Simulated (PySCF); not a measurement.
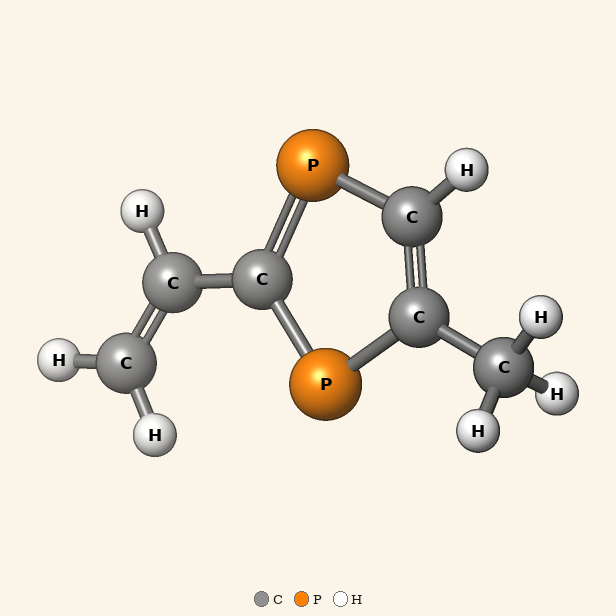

State: charge −1, singlet. The computed structure is the end point of a GFN2-xTB optimisation. No frequency run is at hand to confirm it as a minimum. Method: CAM-B3LYP/def2-SVPD, gas phase (PySCF 2.14.0).

Predict the main results.

The species is C₆H₇P₂⁻ (`C=Cc1pcc(C)[p-]1`).
- HOMO energy (Kohn–Sham orbital): −2.07 eV
- mean static polarisability: 141.0 bohr³

The geometry is semi-empirical. Around P such bond lengths and angles can be off by a tenth of an ångström or more and by several degrees, and values that hang on the shape move with them.

Cost: the TDDFT CAM-B3LYP/def2-SVPD run behind this (15 atoms in its input) needed 48 s of wall time on one thread of Arm Neoverse V1, with a peak memory of 1.1 GiB. The host was shared with other jobs, which can slow a run.
